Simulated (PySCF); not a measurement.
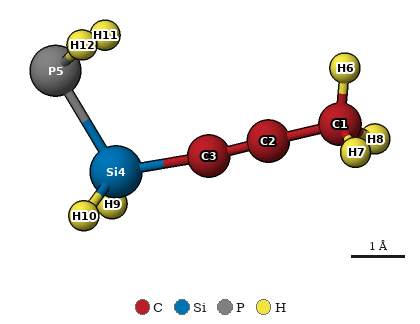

*The input geometry (ball-and-stick view, seen at a tilt; atoms are numbered from 1 in the order of the input).*

Bond lengths as drawn: C–C 1.21 to 1.44 Å, C–H 1.09 Å, C–Si 1.85 Å, H–P 1.38 Å, H–Si 1.47 Å and P–Si 2.25 Å.

**Run report: C₃H₇PSi, excited-state calculation**

C₃H₇PSi, computed with TDDFT KT2/def2-SVPD, vertical, gas phase, core orbitals frozen in the response (PySCF 2.14.0).

The geometry comes from this level: GFN2-xTB. It belongs to a series of runs on one base structure; here: KT2/def2-SVPD; 25 states; guess huckel.

### Input file
```
{"job": {"kind": "uv", "xc": "KT2", "basis": "def2-SVPD", "nstates": 25, "ntriplets": 0, "tda": false, "scf": {"guess": "huckel"}}, "charge": 0, "multiplicity": 1}
C      2.617992     0.308835    -0.338769
C      1.282314    -0.001604     0.115497
C      0.173064    -0.268892     0.507954
Si    -1.572781    -0.612838     0.995648
P     -3.016128     0.229773    -0.507872
H      2.570393     0.907471    -1.248502
H      3.152684     0.870532     0.426872
H      3.164433    -0.610490    -0.548217
H     -1.785664    -2.062986     1.043027
H     -1.852106     0.033050     2.282247
H     -2.339304    -0.253916    -1.611449
H     -2.393698     1.460381    -0.598334
```

The first line tells a small driver script what to run in PySCF; the rest is the geometry in Å.

Run on 1 CPU thread, shared host.

Launched with:
```bash
OMP_NUM_THREADS=1 python <driver script> task.json out
```

### Log
```
final grid: 95080 points
cycle   1  E = -754.8030854636  dE = -1.343e-01  |g| = 2.341e+00  |ddm| = 1.170e+01
cycle   2  E = -743.0416281264  dE =  1.176e+01  |g| = 4.342e+00  |ddm| = 3.777e+01
cycle   3  E = -750.6606373398  dE = -7.619e+00  |g| = 3.035e+00  |ddm| = 3.741e+01
cycle   4  E = -756.4762424031  dE = -5.816e+00  |g| = 3.055e-01  |ddm| = 5.921e+00
cycle   5  E = -756.4709950150  dE =  5.247e-03  |g| = 3.306e-01  |ddm| = 1.508e+00
cycle   6  E = -756.4911267729  dE = -2.013e-02  |g| = 2.015e-01  |ddm| = 6.917e-01
cycle   7  E = -756.5032319069  dE = -1.211e-02  |g| = 1.884e-02  |ddm| = 3.305e-01
cycle   8  E = -756.5033391613  dE = -1.073e-04  |g| = 8.906e-03  |ddm| = 5.738e-02
cycle   9  E = -756.5033661915  dE = -2.703e-05  |g| = 2.794e-03  |ddm| = 2.200e-02
cycle  10  E = -756.5033689015  dE = -2.710e-06  |g| = 5.302e-04  |ddm| = 8.972e-03
cycle  11  E = -756.5033690032  dE = -1.017e-07  |g| = 1.776e-04  |ddm| = 1.778e-03
cycle  12  E = -756.5033690157  dE = -1.250e-08  |g| = 4.007e-05  |ddm| = 5.692e-04
cycle  13  E = -756.5033690162  dE = -4.361e-10  |g| = 1.625e-05  |ddm| = 1.055e-04
converged SCF energy = -756.5033690162

Static polarisability (au): isotropic 96.212, principal 70.933 86.138 131.565

Singlet excitations
state   eV       nm        f      main configurations
  1   5.4869    226.0   0.00149   H->L+1 0.97
  2   5.5230    224.5   0.17246   H->L 0.81, H-1->L+1 0.12
  3   5.6381    219.9   0.00020   H-1->L 0.97
  4   5.8521    211.9   0.00749   H->L+2 0.91
  5   6.0339    205.5   0.00257   H->L+3 0.96
  6   6.1349    202.1   0.02682   H-2->L 0.49, H->L+4 0.31, H-1->L+1 0.18
  7   6.2759    197.6   0.00059   H-1->L+2 1.00
  8   6.2856    197.3   0.04597   H->L+4 0.57, H-2->L 0.21
  9   6.3736    194.5   0.01093   H->L+5 0.94
 10   6.4116    193.4   0.00805   H-1->L+3 0.97
 11   6.4481    192.3   0.00067   H-2->L+1 0.98
 12   6.6136    187.5   0.00090   H-1->L+4 0.99
 13   6.7055    184.9   0.10084   H->L+6 0.62, H-1->L+1 0.17, H-2->L+2 0.09
 14   6.7981    182.4   0.02904   H-2->L+2 0.82
 15   6.8523    180.9   0.00048   H-1->L+5 0.99
 16   7.0409    176.1   0.00829   H-2->L+3 0.91
 17   7.1552    173.3   0.00586   H-2->L+4 0.80
 18   7.2707    170.5   0.18239   H-2->L+5 0.38, H->L+6 0.14, H-1->L+1 0.14
 19   7.2877    170.1   0.00182   H-1->L+6 0.99
 20   7.3302    169.1   0.15418   H-2->L+5 0.54, H-3->L 0.17
 21   7.5393    164.5   0.06173   H-3->L 0.60, H-2->L+6 0.19
 22   7.5986    163.2   0.00036   H-3->L+1 0.93
 23   7.6448    162.2   0.15006   H->L+7 0.87
 24   7.7522    159.9   0.00926   H->L+8 0.81, H-4->L 0.11
 25   7.8058    158.8   0.00017   H-4->L 0.80
```

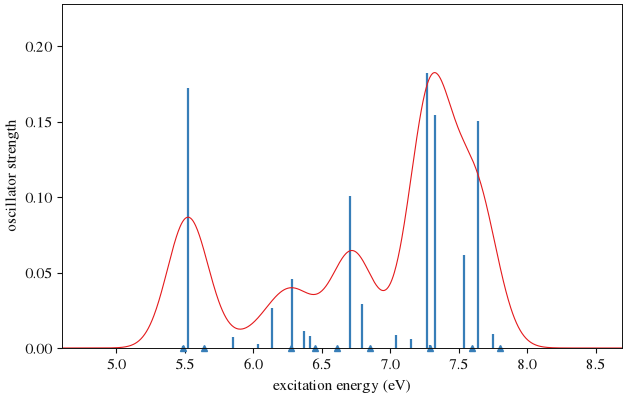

*Computed excitations as sticks (degenerate states added up, dark ones marked on the axis), with a Gaussian envelope of 0.35 eV full width at half maximum, scaled to the tallest.*

Of the 25 states the lowest lies at 5.49 eV (f = 0.001); the strongest line is at 7.27 eV, or 171 nm (f = 0.182).

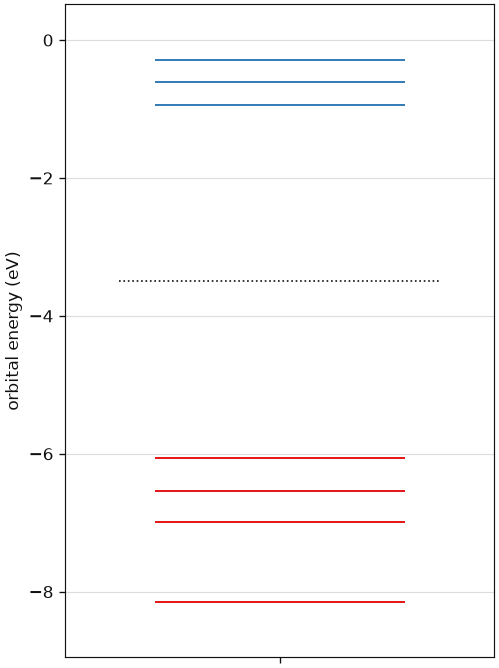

*Orbital energies near the frontier; the dotted line parts filled from empty levels, and levels within 0.02 eV of each other stand side by side.*

Highest filled −6.05 eV, lowest empty −0.94 eV, 5.11 eV apart.

### Summary

- outcome: converged
- total energy: −756.503369 hartree
- HOMO: −6.05 eV
- LUMO: −0.94 eV
- dipole moment: 2.07 D
- mean polarisability: 96.21 a.u.
- lowest excitation: 5.49 eV
- wall time: 22 s
- peak memory: 0.68 GiB

Settings noted for this run: KT2/def2-SVPD; 25 states; guess huckel.

Hardware used: one thread of Intel Xeon Platinum 8488C. The machine was shared with other jobs.
